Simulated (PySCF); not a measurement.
# Run report: C$_{6}$H$_{11}$NO, NMR shielding calculation

System: C$_{6}$H$_{11}$NO.
Method: GIAO mPW1PW91/6-31G-J NMR shielding, non-relativistic, gas phase (PySCF 2.14.0).

Some settings of this run were made unusual or wrong on purpose. The geometry comes from this level: GFN2-xTB. Figures and captions count atoms from 1; the log counts them from 0 in places.

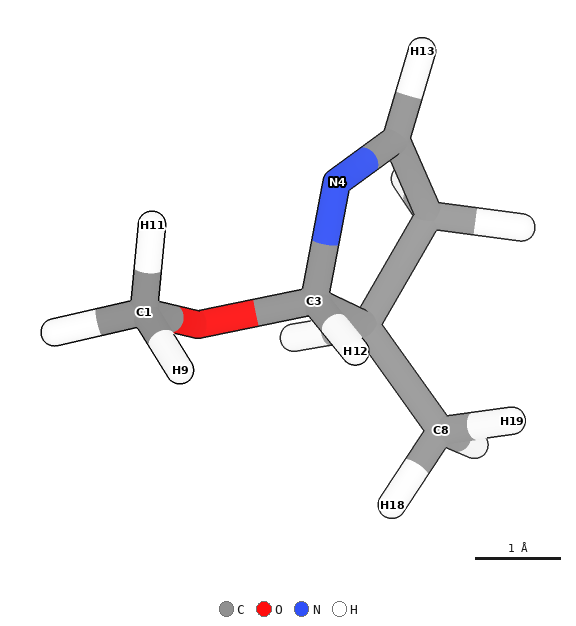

*The structure as given in the input (stick view, seen at a tilt; atoms are numbered from 1 in the order of the input).*

**Outcome**

| quantity | value |
| --- | --- |
| outcome | converged |
| total energy | −365.068612 hartree |
| HOMO | −6.88 eV |
| LUMO | 0.14 eV |
| dipole moment | 1.72 D |
| isotropic shielding, C | 22.1 to 170.9 ppm |
| isotropic shielding, O | 265.5 ppm |
| isotropic shielding, N | −125.8 ppm |
| isotropic shielding, H | 25.2 to 32.1 ppm |
| hardware | 1 CPU thread, shared host |
| wall time | 27 s |
| peak memory | 0.75 GiB |

**What went wrong**

Some settings of this run were drawn to be unusual or wrong. It converged; results that depend on the unusual settings are not reference values.

**Input**
```
{"job": {"kind": "nmr", "xc": "mPW1PW91", "basis": "6-31G-J", "pop": false, "scf": {"guess": "1e", "max_cycle": 86}}, "charge": 0, "multiplicity": 1}
C      2.797950    -0.423075     0.242115
O      1.459628    -0.468469     0.682007
C      0.533902    -0.067967    -0.286128
N      0.684770     1.332468    -0.639669
C     -0.401535     1.938410    -0.459769
C     -1.553924     1.123731     0.044712
C     -0.901445    -0.247524     0.279705
C     -1.650692    -1.400398    -0.370716
H      2.952334    -1.097537    -0.609502
H      3.404661    -0.749641     1.084121
H      3.078651     0.591515    -0.052747
H      0.692697    -0.648757    -1.214129
H     -0.485089     2.992293    -0.678741
H     -1.982979     1.564024     0.944932
H     -2.337454     1.077363    -0.715183
H     -0.789607    -0.440664     1.349115
H     -2.645541    -1.494090     0.059603
H     -1.116314    -2.333494    -0.209054
H     -1.749818    -1.238940    -1.442970
```

The first line tells a small driver script what to run in PySCF; the rest is the geometry in Å.

Run as:
```bash
OMP_NUM_THREADS=1 python <driver script> task.json out
```

**Log**
```
final grid: 148544 points
cycle   1  E = -228.4859578551  dE =  5.958e+01  |g| = 8.986e+00  |ddm| = 8.649e+01
cycle   2  E = -285.7921316781  dE = -5.731e+01  |g| = 1.063e+01  |ddm| = 9.023e+01
cycle   3  E = -327.1442033762  dE = -4.135e+01  |g| = 7.366e+00  |ddm| = 2.897e+01
cycle   4  E = -338.0261173915  dE = -1.088e+01  |g| = 6.821e+00  |ddm| = 3.394e+01
cycle   5  E = -357.9781796290  dE = -1.995e+01  |g| = 3.527e+00  |ddm| = 3.883e+01
cycle   6  E = -351.1849255721  dE =  6.793e+00  |g| = 4.061e+00  |ddm| = 1.703e+01
cycle   7  E = -364.5903606478  dE = -1.341e+01  |g| = 1.285e+00  |ddm| = 1.394e+01
cycle   8  E = -364.8144613824  dE = -2.241e-01  |g| = 1.071e+00  |ddm| = 2.165e+00
cycle   9  E = -365.0097792767  dE = -1.953e-01  |g| = 4.228e-01  |ddm| = 1.255e+00
cycle  10  E = -365.0550726934  dE = -4.529e-02  |g| = 2.177e-01  |ddm| = 6.202e-01
cycle  11  E = -365.0637199407  dE = -8.647e-03  |g| = 1.409e-01  |ddm| = 3.370e-01
cycle  12  E = -365.0678052448  dE = -4.085e-03  |g| = 6.120e-02  |ddm| = 2.098e-01
cycle  13  E = -365.0685874121  dE = -7.822e-04  |g| = 9.846e-03  |ddm| = 6.036e-02
cycle  14  E = -365.0686076369  dE = -2.022e-05  |g| = 3.837e-03  |ddm| = 1.413e-02
cycle  15  E = -365.0686114409  dE = -3.804e-06  |g| = 5.881e-04  |ddm| = 6.127e-03
cycle  16  E = -365.0686115317  dE = -9.081e-08  |g| = 2.801e-04  |ddm| = 1.366e-03
cycle  17  E = -365.0686115512  dE = -1.945e-08  |g| = 4.321e-05  |ddm| = 3.367e-04
cycle  18  E = -365.0686115516  dE = -3.928e-10  |g| = 1.807e-05  |ddm| = 6.423e-05
converged SCF energy = -365.0686115516

GIAO shielding tensors (ppm)
atom      isotropic    diamagn.    paramagn.     s11        s22        s33       span
  0 C      134.039     242.772    -108.733    102.007    114.455    185.655     83.647
  1 O      265.519     395.961    -130.442    233.974    254.558    308.026     74.052
  2 C       73.877     240.281    -166.404     43.194     82.369     96.068     52.873
  3 N     -125.754     329.411    -455.165   -463.745   -125.851    212.334    676.079
  4 C       22.141     257.781    -235.640    -76.198     29.673    112.948    189.146
  5 C      144.367     250.488    -106.121    115.011    143.576    174.513     59.502
  6 C      152.308     242.828     -90.520    126.426    152.629    177.868     51.442
  7 C      170.858     246.032     -75.174    159.915    164.458    188.201     28.286
  8 H       29.600      28.747       0.853     25.672     27.883     35.245      9.572
  9 H       29.192      29.226      -0.034     25.139     26.878     35.559     10.420
 10 H       28.623      28.095       0.528     23.492     27.620     34.758     11.266
 11 H       27.752      31.457      -3.705     25.411     28.492     29.353      3.942
 12 H       25.153      29.449      -4.297     23.765     24.562     27.130      3.365
 13 H       29.938      31.336      -1.398     26.144     27.974     35.696      9.551
 14 H       30.811      31.840      -1.029     26.600     29.989     35.845      9.245
 15 H       30.526      31.457      -0.931     27.263     29.159     35.157      7.894
 16 H       31.617      30.306       1.311     26.931     29.277     38.642     11.710
 17 H       31.447      29.925       1.522     26.600     30.082     37.661     11.061
 18 H       32.075      30.605       1.471     28.393     30.164     37.669      9.277
```

Hardware used: one thread of Arm Neoverse V1. The machine was shared with other jobs.
